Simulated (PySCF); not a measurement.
# IrF₆ (-2): ligand-field states, spin distribution

What do calculations give for the ligand-field states, spin distribution of IrF₆ (-2)?

Computed with PySCF 2.14.0 and routines of our own; the level stands in each step. Atoms count from 0.

### Step 1. The starting structure

7 atoms, charge -2, states of the metal's open shell are computed; geometry from: model start, shaken.

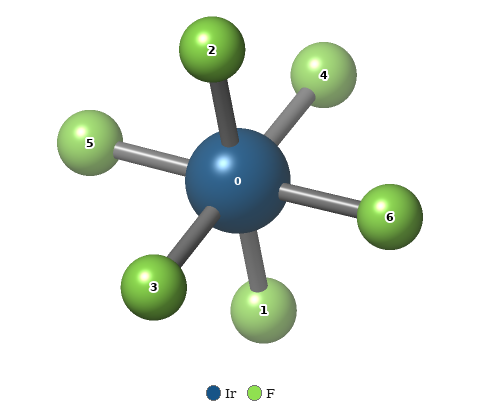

The starting geometry (iridium blue, fluorine green); sticks join atoms by distance alone.

### Step 2. Relaxing the molecule at PBE0-D3(BJ)/def2-TZVP

What the job is given:

```
{"job": {"xc": "PBE0", "basis": "def2-TZVP", "d3": "d3bj", "grid": 1, "maxiter": 45, "solvent": "water", "kind": "geom"}, "charge": -2, "metal": "Ir", "open_shell": "d5"}
Ir     0.000020     0.004480    -0.004110
F     -0.013360    -0.006820     1.910130
F      0.000900     0.020100    -1.932380
F      1.915690     0.007350     0.005350
F     -1.923420    -0.013960    -0.000440
F      0.010430     1.904840    -0.006860
F     -0.028520    -1.944340    -0.027630
```

Run with:

```console
OMP_NUM_THREADS=1 python lf_run.py task.json out
```

The driver reads the jobs from task.json and runs them one after another.

Log:

```text
step   0  E = -703.52595305  max force = 0.022983
step   1  E = -703.52789281  max force = 0.006365
step   2  E = -703.52835215  max force = 0.000832
step   3  E = -703.52835427  max force = 0.000480
step   4  E = -703.52836370  max force = 0.000241
optimisation converged
```

Wall time 3.4 min (1 thread of Arm Neoverse V2, shared host); peak memory 1.4 GiB.

Step by step:

```tsv
step	energy from step 0 (eV)	largest force component (eV/Å)
0	0.0000	1.1818
1	-0.0528	0.3273
2	-0.0653	0.0428
3	-0.0653	0.0247
4	-0.0656	0.0124
```

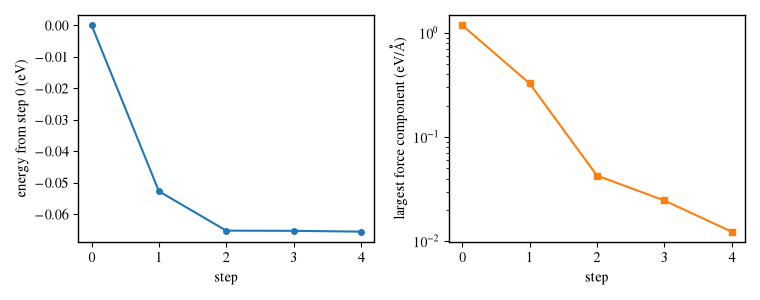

Energy and force, step by step.

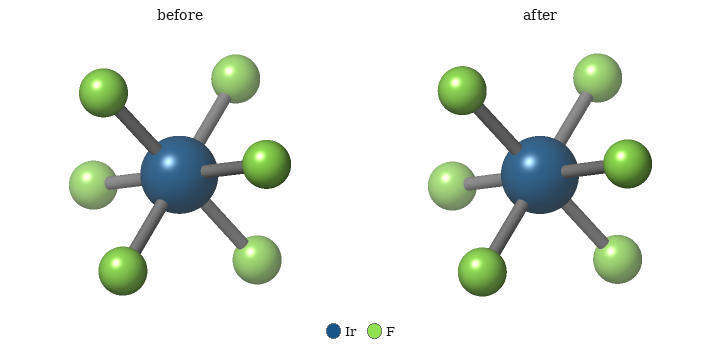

The geometry before (left) and after (right).

Distances of close pairs at the start and the end, largest changes first:

```tsv
bond	before (Å)	after (Å)	change (Å)
Ir0–F5	1.900	1.950	+0.050
Ir0–F1	1.914	1.946	+0.032
Ir0–F3	1.916	1.945	+0.029
Ir0–F4	1.924	1.945	+0.021
Ir0–F2	1.928	1.946	+0.018
Ir0–F6	1.949	1.950	+0.001
```

Final coordinates:

```xyz
7
charge -2, multiplicity 2
Ir   -0.00522   -0.00351   -0.00778
F    -0.01911   -0.02554    1.93824
F     0.00760    0.01674   -1.95374
F     1.93967   -0.00049   -0.01005
F    -1.95004   -0.00856   -0.00521
F     0.00783    1.94637   -0.00400
F    -0.01899   -1.95336   -0.01341
```

```tsv
at the end point	value
point group (found at 0.08 Å tolerance)	Oh
rotational constants (GHz, main isotopes)	1.770, 1.748, 1.746
⟨S²⟩	0.753
```

### Step 3. Ligand-field states: state-averaged CASSCF in water

What the job is given:

```
{"job": {"kind": "lf", "basis": {"metal": "x2c-TZVPall", "ligand": "x2c-SVPall"}, "nevpt": true, "solvent": "water"}, "charge": -2, "metal": "Ir", "open_shell": "d5"}
Ir     0.000000     0.000000     0.000000
F      1.946939     0.000000     0.000000
F     -1.946939    -0.000000    -0.000000
F     -0.000000     1.946939    -0.000000
F      0.000000    -1.946939     0.000000
F     -0.000000    -0.000000     1.946939
F      0.000000     0.000000    -1.946939
```

Level: state-averaged CASSCF of the metal d shell, SC-NEVPT2 on the averaged canonical orbitals, state-interaction spin-orbit coupling.

Log:

```text
basis functions 165, electrons 133, active (5e, 5o)
stage 1: DIIS on the effective Fock matrix, level shift 0.30
cycle   1  E = -18418.6869522965  dE = -1.842e+04  max|g| = 2.971e+00
cycle   2  E = -18421.3421343133  dE = -2.655e+00  max|g| = 1.587e+00
cycle   3  E = -18423.0287523175  dE = -1.687e+00  max|g| = 6.487e-01
cycle   4  E = -18423.3414742385  dE = -3.127e-01  max|g| = 7.808e-02
cycle   5  E = -18423.3514703790  dE = -9.996e-03  max|g| = 4.107e-02
cycle   6  E = -18423.3547103147  dE = -3.240e-03  max|g| = 9.352e-03
cycle   7  E = -18423.3551026370  dE = -3.923e-04  max|g| = 7.279e-03
cycle   8  E = -18423.3551726862  dE = -7.005e-05  max|g| = 3.301e-03
cycle   9  E = -18423.3552022771  dE = -2.959e-05  max|g| = 2.040e-03
cycle  10  E = -18423.3552057732  dE = -3.496e-06  max|g| = 7.407e-04
cycle  11  E = -18423.3552069147  dE = -1.142e-06  max|g| = 5.335e-04
cycle  12  E = -18423.3552074429  dE = -5.281e-07  max|g| = 3.026e-04
cycle  13  E = -18423.3552075935  dE = -1.507e-07  max|g| = 2.435e-04
cycle  14  E = -18423.3552076550  dE = -6.146e-08  max|g| = 1.471e-04
cycle  15  E = -18423.3552076837  dE = -2.874e-08  max|g| = 7.994e-05
cycle  16  E = -18423.3552076922  dE = -8.447e-09  max|g| = 5.752e-05
cycle  17  E = -18423.3552076955  dE = -3.351e-09  max|g| = 3.703e-05
cycle  18  E = -18423.3552076969  dE = -1.397e-09  max|g| = 2.174e-05
cycle  19  E = -18423.3552076975  dE = -6.148e-10  max|g| = 1.720e-05
cycle  20  E = -18423.3552076978  dE = -2.437e-10  max|g| = 1.151e-05
cycle  21  E = -18423.3552076979  dE = -1.164e-10  max|g| = 7.714e-06
converged average energy = -18423.3552076979

 mult deg   label        CASSCF/cm-1   NEVPT2/cm-1
   2   3   2T2g                0.0           0.0
   4   3   4T1g            18292.8       22654.2
   4   3   4T2g            24215.4       27141.2
   2   3   2T1g            28080.5       31574.7
   2   1   2A2g            28522.3       32203.5
   2   3   2T2g            30745.8       34069.8
   2   2   2Eg             32532.5       35466.6
   6   1   6A1g            26682.6       37456.5
   2   3   2T1g            37914.4       39575.9
   2   3   2T2g            39103.7       39773.5
   2   1   2A1g            42696.6       43049.3
   2   2   2Eg             48816.8       50471.0
   4   1   4A1g            46878.7       54901.7
   4   2   4Eg             48155.1       55897.2
   4   3   4T2g            50567.0       58113.8
   4   2   4Eg             52807.1       58894.7
   2   1   2A1g            56852.3       63772.1
   2   3   2T2g            59213.5       65529.8
   4   1   4A2g            62694.5       65676.7
   4   3   4T1g            60589.9       66476.3
   2   2   2Eg             61382.4       66857.3
   2   3   2T2g            63940.3       69194.2
   2   3   2T1g            64219.4       69405.6
   2   1   2A2g            66142.7       70324.0
   2   3   2T1g            66464.3       70430.3
   2   1   2A1g            68647.0       71917.6
   2   2   2Eg             69203.4       72270.8
   2   3   2T1g            72622.7       76817.8
   2   3   2T2g            76052.4       78804.8
   2   2   2Eg             78622.3       79524.3
   2   3   2T1g            88786.5       89539.4
   2   3   2T2g            92054.8       92785.2
   4   3   4T1g            83942.6       93246.4
   4   3   4T2g            90129.1       97864.3
   2   3   2T1g            94313.0      101003.4
   2   1   2A2g            93952.1      102414.7
   2   3   2T2g            99633.4      104146.3
   2   2   2Eg             99173.7      105964.5
   2   3   2T2g           104165.9      109603.6
   2   3   2T1g           108916.5      111825.0
   2   1   2A1g           109531.3      113520.9
   2   2   2Eg            122803.7      123618.4
   2   3   2T2g           134242.5      141497.5

spin-orbit levels / cm-1
      0.00  x2  2T2g 0.90 4T1g 0.06
   7682.40  x4  2T2g 0.92 4T1g 0.04
  25048.85  x4  4T1g 0.67 4T2g 0.15 6A1g 0.06
  27701.89  x2  4T1g 0.78 6A1g 0.10 2T2g 0.06
  28862.57  x4  4T1g 0.80 4T2g 0.13
  30085.40  x2  4T1g 0.84 4T2g 0.12
  33028.89  x2  4T2g 0.81 4T1g 0.12
  33442.91  x4  4T2g 0.56 4T1g 0.19 2T1g 0.13
  33557.52  x2  4T2g 0.70 2A2g 0.16 2T2g 0.05
  33584.02  x4  4T2g 0.73 2T2g 0.14 4T1g 0.06
  35905.53  x4  2T1g 0.65 4T2g 0.19 2Eg 0.08
  38145.16  x2  2T2g 0.47 2A2g 0.42 2T2g 0.05
  39145.00  x2  2T1g 0.76 2T1g 0.14 2A1g 0.04
  41504.30  x2  2T2g 0.38 2A2g 0.33 4T2g 0.22
  41891.80  x4  2T2g 0.53 2T2g 0.22 4T2g 0.07
  42981.02  x4  2Eg 0.65 2T2g 0.17 6A1g 0.04
  43968.51  x4  2T1g 0.25 2T2g 0.22 2T2g 0.19
  45774.32  x2  6A1g 0.85 4T1g 0.09 4T1g 0.03
  45885.39  x4  6A1g 0.80 4T1g 0.11 4T1g 0.04
  46896.95  x2  2T1g 0.70 2T1g 0.17 2A1g 0.05
```

It took 24 s on 1 thread of Arm Neoverse V2, shared host; peak memory 0.69 GiB.

Warnings kept with the result: strongly covalent, metal-shell active space is small for this complex.

From this job:

```tsv
quantity	value
spin-orbit constant ζ	4090 cm⁻¹
```

Powder susceptibility:

```tsv
T (K)	χT (cm³ K/mol)	μ(eff)
2	0.387	1.76
5	0.387	1.76
10	0.388	1.76
20	0.390	1.76
30	0.391	1.77
50	0.395	1.78
75	0.399	1.78
100	0.403	1.79
150	0.411	1.81
200	0.419	1.83
250	0.427	1.85
300	0.435	1.87
```

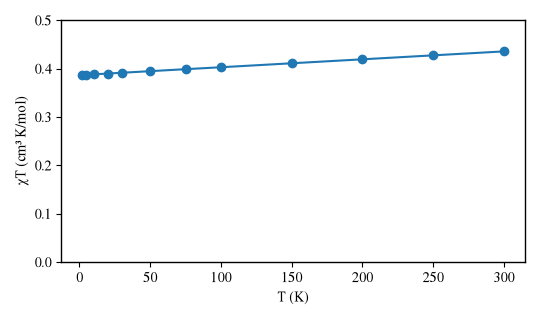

χT against temperature.

Orbitals, density, ELF and potential are computed afterwards from the orbital file.

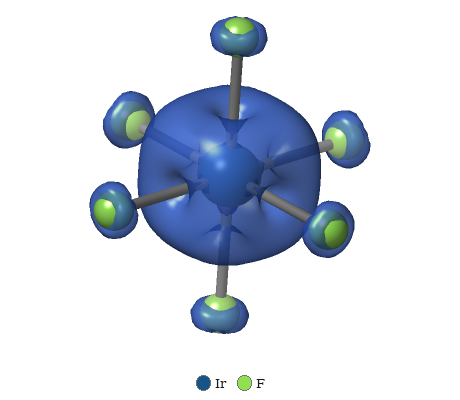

Spin density at ±0.03 e/Å³ (alpha excess blue, beta excess red).

In these pictures sticks join atoms by distance alone, so bonds to metals can be missing or extra.

### Step 4. Spin distribution: unrestricted DFT, spin states

What the job is given:

```
{"job": {"kind": "spin", "xc": "BP86"}, "charge": -2, "metal": "Ir", "open_shell": "d5"}
Ir     0.000000     0.000000     0.000000
F      1.946939     0.000000     0.000000
F     -1.946939    -0.000000    -0.000000
F     -0.000000     1.946939    -0.000000
F      0.000000    -1.946939     0.000000
F     -0.000000    -0.000000     1.946939
F      0.000000     0.000000    -1.946939
```

Method: unrestricted DFT energies of the spin multiplicities at one geometry, beside CASSCF and NEVPT2 of the metal shell.

Log (excerpt; [...] marks lines left out):

```text
multiplicity 6
final grid: 85216 points
cycle   1  E = -18435.6093562466  dE =  1.458e-01  |g| = 8.553e-01  |ddm| = 1.156e+00
cycle   2  E = -18433.0111848939  dE =  2.598e+00  |g| = 2.494e+00  |ddm| = 4.936e+00
cycle   3  E = -18435.8686308094  dE = -2.857e+00  |g| = 2.167e-01  |ddm| = 4.809e+00
cycle   4  E = -18435.8742015035  dE = -5.571e-03  |g| = 1.529e-01  |ddm| = 2.493e-01
cycle   5  E = -18435.8808015760  dE = -6.600e-03  |g| = 2.495e-02  |ddm| = 1.185e-01
cycle   6  E = -18435.8808645094  dE = -6.293e-05  |g| = 2.157e-02  |ddm| = 3.654e-02
cycle   7  E = -18435.8810284648  dE = -1.640e-04  |g| = 3.702e-03  |ddm| = 1.833e-02
cycle   8  E = -18435.8810335613  dE = -5.097e-06  |g| = 4.689e-04  |ddm| = 2.695e-03
cycle   9  E = -18435.8810336569  dE = -9.556e-08  |g| = 6.977e-05  |ddm| = 4.128e-04
converged SCF energy = -18435.8810336569
multiplicity 2
final grid: 85216 points
cycle   1  E = -18435.8878490510  dE =  4.543e-02  |g| = 6.656e-01  |ddm| = 1.419e+00
cycle   2  E = -18433.5821593652  dE =  2.306e+00  |g| = 2.177e+00  |ddm| = 5.413e+00
cycle   3  E = -18436.0309533590  dE = -2.449e+00  |g| = 2.819e-01  |ddm| = 5.254e+00
cycle   4  E = -18436.0178738725  dE =  1.308e-02  |g| = 3.349e-01  |ddm| = 1.172e+00
cycle   5  E = -18436.0507750709  dE = -3.290e-02  |g| = 1.355e-01  |ddm| = 1.128e+00
cycle   6  E = -18436.0514432124  dE = -6.681e-04  |g| = 1.253e-01  |ddm| = 1.129e+00
cycle   7  E = -18436.0540395035  dE = -2.596e-03  |g| = 9.097e-02  |ddm| = 1.135e+00
cycle   8  E = -18436.0556596126  dE = -1.620e-03  |g| = 7.415e-02  |ddm| = 1.134e+00
cycle   9  E = -18436.0552371207  dE =  4.225e-04  |g| = 7.508e-02  |ddm| = 1.111e+00
cycle  10  E = -18436.0546073829  dE =  6.297e-04  |g| = 8.159e-02  |ddm| = 1.134e+00
[... 11 cycles left out ...]
cycle  22  E = -18436.0583697510  dE = -4.931e-04  |g| = 2.974e-02  |ddm| = 9.287e-02
cycle  23  E = -18436.0582665036  dE =  1.032e-04  |g| = 3.486e-02  |ddm| = 7.445e-02
cycle  24  E = -18436.0582870488  dE = -2.055e-05  |g| = 3.392e-02  |ddm| = 1.130e-01
cycle  25  E = -18436.0587042389  dE = -4.172e-04  |g| = 1.471e-02  |ddm| = 1.467e-01
cycle  26  E = -18436.0588152765  dE = -1.110e-04  |g| = 6.209e-03  |ddm| = 4.097e-02
cycle  27  E = -18436.0586922309  dE =  1.230e-04  |g| = 1.759e-02  |ddm| = 1.041e-01
cycle  28  E = -18436.0588214855  dE = -1.293e-04  |g| = 4.756e-03  |ddm| = 6.828e-02
cycle  29  E = -18436.0588310388  dE = -9.553e-06  |g| = 1.849e-03  |ddm| = 2.199e-02
cycle  30  E = -18436.0588312209  dE = -1.821e-07  |g| = 1.594e-03  |ddm| = 6.533e-03
cycle  31  E = -18436.0588322014  dE = -9.805e-07  |g| = 7.235e-04  |ddm| = 4.471e-03
converged SCF energy = -18436.0588322014
```

Run time: 34 s. Hardware: 1 thread of Arm Neoverse V2, shared host; peak memory 0.73 GiB.

### Step 5. Spin distribution: unrestricted DFT, spin states

The job, as its differences from that of step 4:

```diff
@@ -1,2 +1,2 @@
-{"job": {"kind": "spin", "xc": "BP86"}, "charge": -2, "metal": "Ir", "open_shell": "d5"}
+{"job": {"kind": "spin", "xc": "TPSSh"}, "charge": -2, "metal": "Ir", "open_shell": "d5"}
 Ir     0.000000     0.000000     0.000000
```

With the program's defaults for keys left out, this is: unrestricted DFT energies of the spin multiplicities at one geometry, beside CASSCF and NEVPT2 of the metal shell.

Log:

```text
multiplicity 6
final grid: 85216 points
cycle   1  E = -18430.5154212970  dE = -8.607e-03  |g| = 4.720e-01  |ddm| = 8.315e-01
cycle   2  E = -18430.2675756068  dE =  2.478e-01  |g| = 9.790e-01  |ddm| = 1.046e+00
cycle   3  E = -18430.5953896285  dE = -3.278e-01  |g| = 7.998e-02  |ddm| = 6.674e-01
cycle   4  E = -18430.5974922472  dE = -2.103e-03  |g| = 1.853e-02  |ddm| = 8.172e-02
cycle   5  E = -18430.5975877720  dE = -9.552e-05  |g| = 5.730e-03  |ddm| = 1.692e-02
cycle   6  E = -18430.5975977258  dE = -9.954e-06  |g| = 4.435e-04  |ddm| = 4.473e-03
cycle   7  E = -18430.5975978598  dE = -1.340e-07  |g| = 1.352e-04  |ddm| = 7.391e-04
converged SCF energy = -18430.5975978598
multiplicity 2
final grid: 85216 points
cycle   1  E = -18430.7337199007  dE = -5.179e-02  |g| = 3.281e-01  |ddm| = 7.111e-01
cycle   2  E = -18430.5939509278  dE =  1.398e-01  |g| = 7.218e-01  |ddm| = 6.995e-01
cycle   3  E = -18430.7723508823  dE = -1.784e-01  |g| = 6.818e-02  |ddm| = 4.590e-01
cycle   4  E = -18430.7734413793  dE = -1.090e-03  |g| = 1.711e-02  |ddm| = 5.458e-02
cycle   5  E = -18430.7735166511  dE = -7.527e-05  |g| = 3.501e-03  |ddm| = 1.215e-02
cycle   6  E = -18430.7735192940  dE = -2.643e-06  |g| = 2.128e-03  |ddm| = 2.964e-03
cycle   7  E = -18430.7735207995  dE = -1.505e-06  |g| = 2.262e-04  |ddm| = 1.443e-03
cycle   8  E = -18430.7735208702  dE = -7.074e-08  |g| = 7.867e-05  |ddm| = 8.070e-04
converged SCF energy = -18430.7735208702
```

Wall time 33 s (1 thread of Arm Neoverse V2, shared host); peak memory 0.76 GiB.

### Step 6. Spin distribution: unrestricted DFT, spin states

The job, as its differences from that of step 5:

```diff
@@ -1,2 +1,2 @@
-{"job": {"kind": "spin", "xc": "TPSSh"}, "charge": -2, "metal": "Ir", "open_shell": "d5"}
+{"job": {"kind": "spin", "xc": "B3LYP"}, "charge": -2, "metal": "Ir", "open_shell": "d5"}
 Ir     0.000000     0.000000     0.000000
```

With the program's defaults for keys left out, this is: unrestricted DFT energies of the spin multiplicities at one geometry, beside CASSCF and NEVPT2 of the metal shell.

Log:

```text
multiplicity 6
final grid: 85216 points
cycle   1  E = -18429.0802409947  dE = -5.570e-02  |g| = 3.294e-01  |ddm| = 7.337e-01
cycle   2  E = -18428.9997554098  dE =  8.049e-02  |g| = 5.754e-01  |ddm| = 6.523e-01
cycle   3  E = -18429.1150267506  dE = -1.153e-01  |g| = 7.189e-02  |ddm| = 4.195e-01
cycle   4  E = -18429.1155801660  dE = -5.534e-04  |g| = 1.063e-02  |ddm| = 3.746e-02
cycle   5  E = -18429.1156107572  dE = -3.059e-05  |g| = 4.137e-03  |ddm| = 9.637e-03
cycle   6  E = -18429.1156169627  dE = -6.206e-06  |g| = 4.715e-04  |ddm| = 3.597e-03
cycle   7  E = -18429.1156170869  dE = -1.242e-07  |g| = 1.281e-04  |ddm| = 7.069e-04
converged SCF energy = -18429.1156170869
multiplicity 2
final grid: 85216 points
cycle   1  E = -18429.2766319500  dE = -7.765e-02  |g| = 2.376e-01  |ddm| = 6.364e-01
cycle   2  E = -18429.2517551495  dE =  2.488e-02  |g| = 3.293e-01  |ddm| = 3.789e-01
cycle   3  E = -18429.2879192267  dE = -3.616e-02  |g| = 1.244e-01  |ddm| = 2.826e-01
cycle   4  E = -18429.2909742212  dE = -3.055e-03  |g| = 1.295e-02  |ddm| = 6.080e-02
cycle   5  E = -18429.2910170740  dE = -4.285e-05  |g| = 3.308e-03  |ddm| = 8.922e-03
cycle   6  E = -18429.2910200374  dE = -2.963e-06  |g| = 1.578e-03  |ddm| = 2.426e-03
cycle   7  E = -18429.2910208711  dE = -8.337e-07  |g| = 2.294e-04  |ddm| = 1.050e-03
converged SCF energy = -18429.2910208711
```

It took 22 s on 1 thread of Arm Neoverse V2, shared host; peak memory 0.76 GiB.

### Step 7. Spin distribution: unrestricted DFT, spin states

The job, as its differences from that of step 6:

```diff
@@ -1,2 +1,2 @@
-{"job": {"kind": "spin", "xc": "B3LYP"}, "charge": -2, "metal": "Ir", "open_shell": "d5"}
+{"job": {"kind": "spin", "xc": "PBE0"}, "charge": -2, "metal": "Ir", "open_shell": "d5"}
 Ir     0.000000     0.000000     0.000000
```

Level: unrestricted DFT energies of the spin multiplicities at one geometry, beside CASSCF and NEVPT2 of the metal shell.

Log:

```text
multiplicity 6
final grid: 85216 points
cycle   1  E = -18426.7851551613  dE = -5.237e-02  |g| = 3.123e-01  |ddm| = 6.627e-01
cycle   2  E = -18426.7387034070  dE =  4.645e-02  |g| = 4.575e-01  |ddm| = 5.314e-01
cycle   3  E = -18426.8107168980  dE = -7.201e-02  |g| = 9.360e-02  |ddm| = 3.592e-01
cycle   4  E = -18426.8119309711  dE = -1.214e-03  |g| = 6.855e-03  |ddm| = 4.078e-02
cycle   5  E = -18426.8119526018  dE = -2.163e-05  |g| = 1.624e-03  |ddm| = 7.258e-03
cycle   6  E = -18426.8119536771  dE = -1.075e-06  |g| = 7.605e-04  |ddm| = 2.399e-03
cycle   7  E = -18426.8119538515  dE = -1.744e-07  |g| = 1.518e-04  |ddm| = 6.976e-04
converged SCF energy = -18426.8119538515
multiplicity 2
final grid: 85216 points
cycle   1  E = -18426.9660799114  dE = -6.921e-02  |g| = 2.496e-01  |ddm| = 5.835e-01
cycle   2  E = -18426.9467211225  dE =  1.936e-02  |g| = 3.008e-01  |ddm| = 3.467e-01
cycle   3  E = -18426.9750862643  dE = -2.837e-02  |g| = 1.398e-01  |ddm| = 2.739e-01
cycle   4  E = -18426.9792400852  dE = -4.154e-03  |g| = 7.162e-03  |ddm| = 6.904e-02
cycle   5  E = -18426.9792518801  dE = -1.179e-05  |g| = 3.806e-03  |ddm| = 5.572e-03
cycle   6  E = -18426.9792566686  dE = -4.789e-06  |g| = 7.954e-04  |ddm| = 2.490e-03
cycle   7  E = -18426.9792569116  dE = -2.430e-07  |g| = 2.658e-04  |ddm| = 6.736e-04
converged SCF energy = -18426.9792569116
```

Wall time 21 s (1 thread of Arm Neoverse V2, shared host); peak memory 0.76 GiB.

[end of part 1 of 2]
